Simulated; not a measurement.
**CH3BCl2···H2: density, localisation and related maps**

```xyz
9

B    -0.2592    0.6245   -0.6748
C     1.1123    0.0785   -0.1982
Cl   -1.1469   -0.1552   -1.9672
Cl   -0.9501    2.0752    0.0215
H    -1.2849   -1.4144    1.7131
H    -1.8931   -1.0972    1.4185
H     1.8924    0.5533   -0.8076
H     1.3235    0.3336    0.8412
H     1.2061   -0.9982   -0.3466
```

The reactant side of a reaction path; geometry: PBE0-D4/def2-TZVP.

The calculation used RKS PBE0-D4/def2-TZVPP.

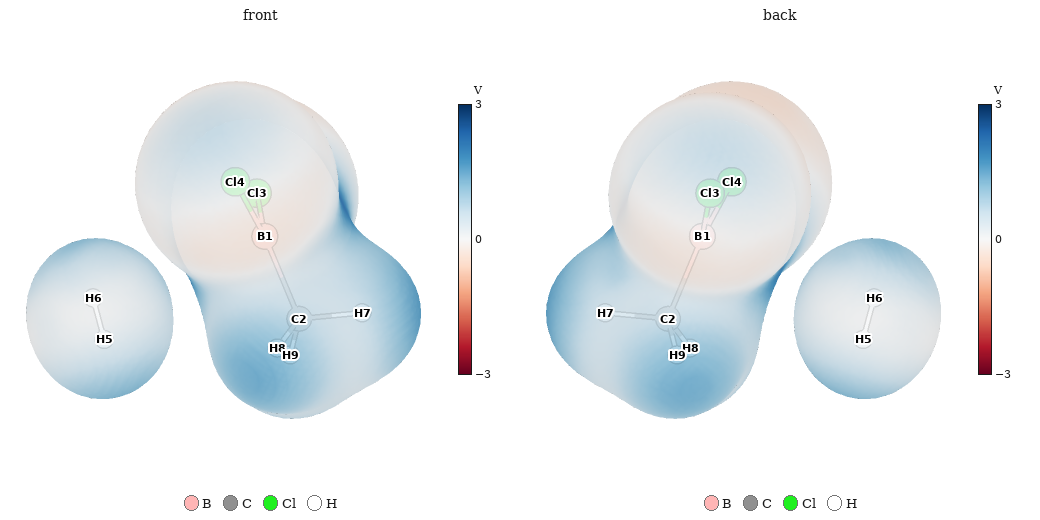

Figure 1. The molecular electrostatic potential painted on the density surface at 0.004 e/bohr³, seen from the front and from behind; red is negative and blue positive.

Question: Where is the surface potential most negative and most positive?

Answer: The most negative region (about −0.4 V) lies over Cl3 and Cl4, the most positive (about +2.0 V) over B1. Cl3 shows a σ-hole: about +0.6 V at the tip opposite its bond, against about −0.2 V on its flanks. Cl4 shows a σ-hole: about +0.6 V at the tip opposite its bond, against about −0.2 V on its flanks.

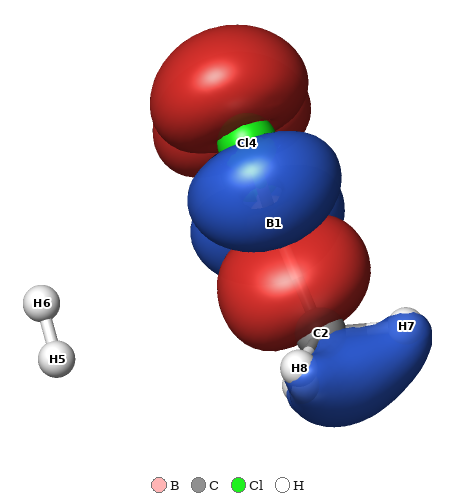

Figure 2. The HOMO−1 at ±0.1 Å⁻³ᐟ² (blue and red are the two phases), seen across its widest extent.

Question: Describe this orbital and give its energy.

Answer: Its weight (Hirshfeld) is mainly on Cl4 (about 35 %), Cl3 (about 35 %), C2 (about 15 %) and B1 (about 10 %). Its energy is −9.11 eV.

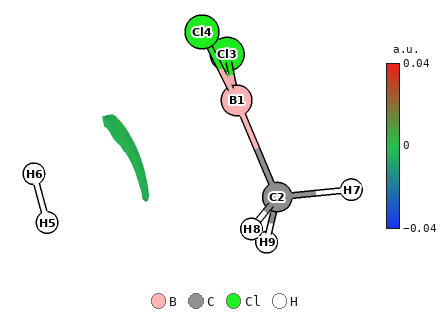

Figure 3. Non-covalent interaction (NCI) plot: the surface where the reduced density gradient is 0.5, for densities under 0.05 a.u., coloured by sign(λ₂)ρ; seen across its widest extent.

Question: What holds or crowds the atoms apart from the covalent bonds?

Answer: Between H6 and H5 on one side and B1 on the other: a weak contact (green).

The PBE0-D4/def2-TZVPP run behind this (9 atoms in its input) took 4 s (wall time) on 4 threads of Intel Xeon at 2.5 GHz. The command was `dft run in.yaml --threads 4 --pin off --events-out ev --progress --plain --max-ram 9574MiB`. The host was shared with other jobs. The program was a development build.
